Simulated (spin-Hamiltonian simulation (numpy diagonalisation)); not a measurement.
# A phosphorus-centred radical: resonance fields against angle

Each point is a computed resonance of a phosphorus-centred radical at 94 GHz for one direction of the field in the zx plane. Spin S = 1/2; g = 2.0124, 2.0113 and 2.0125 along x, y and z; A⊥(³¹P) = 372 MHz and A∥(³¹P) = 1070 MHz.

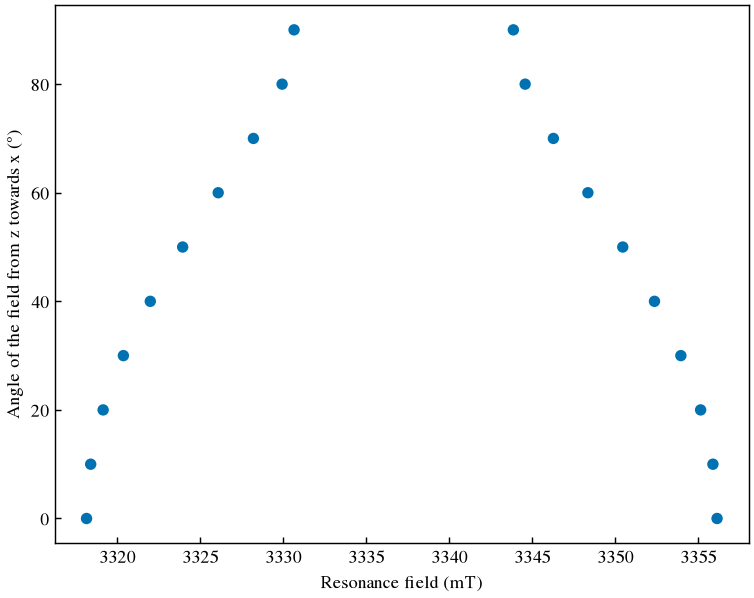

The ³¹P nucleus, with spin 1/2, splits the resonance into two. With the field along z the lines run from 3318.2 to 3356.1 mT, so |A| = g μ_B ΔB/h = 1070 MHz for a mean step of 37.98 mT. With the field along x the lines run from 3330.7 to 3343.9 mT, so |A| = g μ_B ΔB/h = 372 MHz for a mean step of 13.21 mT.
